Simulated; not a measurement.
**Ga$_{2}$H$_{4}$O$_{2}$F$_{2}$: single-point calculation**

The run: single-point calculation of Ga$_{2}$H$_{4}$O$_{2}$F$_{2}$. Method and program: RKS wPBEh/aug-cc-pVTZ.

The geometry comes from this level: PBE0-D4/def2-TZVP.

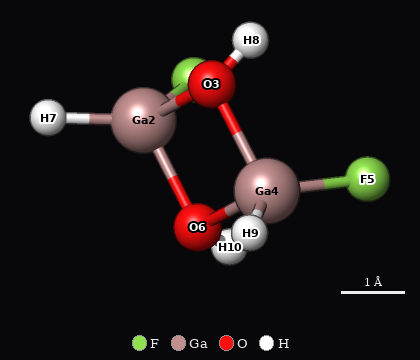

Figure 1. The structure (ball-and-stick view, seen at a tilt; atoms are numbered from 1 in the order of the input). Sticks mark near contacts.

The input:
```yaml
crystal:
  periodic: [true, true, true]
  atoms:
    - {symbol: F, position_ang: [0.353584, -0.912295, -2.291575]}
    - {symbol: Ga, position_ang: [1.129116, -0.584023, -0.743419]}
    - {symbol: O, position_ang: [-0.162614, -1.162974, 0.589399]}
    - {symbol: Ga, position_ang: [-0.797417, 0.608530, 1.078179]}
    - {symbol: F, position_ang: [-2.355893, 0.765063, 0.270312]}
    - {symbol: O, position_ang: [0.504847, 1.188326, -0.244053]}
    - {symbol: H, position_ang: [2.607736, -0.896796, -0.440926]}
    - {symbol: H, position_ang: [-0.853886, -1.727198, 0.227669]}
    - {symbol: H, position_ang: [-0.536253, 1.049406, 2.531817]}
    - {symbol: H, position_ang: [0.110780, 1.671950, -0.977414]}
basis:
  gaussian: {orbitals: aug-cc-pVTZ, fitting: {mean_field: cc-pVTZ-jkfit}}
hamiltonian: {xc: {name: wPBEh}, pseudopotentials: {relativity: none}}
accuracy: high
```

Launched with:
```bash
dft run in.yaml --threads 4 --pin off --events-out ev --progress --plain --max-ram 11315MiB
```

What the program printed:
```
Error: YAML parse error: error: line 2 column 3: crystal: missing field `lattice` (a structure is typed as `lattice` and `atoms`, a molecule's as `atoms` in Å alone, or read from a run's directory, `checkpoint`)
 --> <input>:2:3
  |
1 | crystal:
2 |   periodic: [true, true, true]
  |   ^ crystal: missing field `lattice` (a structure is typed as `lattice` and `atoms`, a molecule's as `atoms` in Å alone, or read from a run's directory, `checkpoint`)
3 |   atoms:
4 |     - {symbol: F, position_ang: [0.353584, -0.912295, -2.291575]}
  |
```

Outcome:

| quantity | value |
| --- | --- |
| outcome | refused by the program |
| hardware | 4 threads of Intel Xeon, 31 GiB of memory available, shared host |

Diagnosis:

This input holds a deliberate fault: periodic. The program refused the input: “YAML parse error: error: line 2 column 3: crystal: missing field `lattice` (a structure is typed as `lattice` and `atoms`, a molecule's as `atoms` in Å alone, or read from a run's directory, `checkpoint`) --> <input>:2:3 | 1 | crystal: 2 | periodic: [true, true, true] | ^ crystal: missing field `lattice` (a structure …”

The run behind this (10 atoms in its input) lasted 0.05 s of wall time on 4 threads of Intel Xeon 6975P-C. The machine was shared with other jobs. The program was a development build.
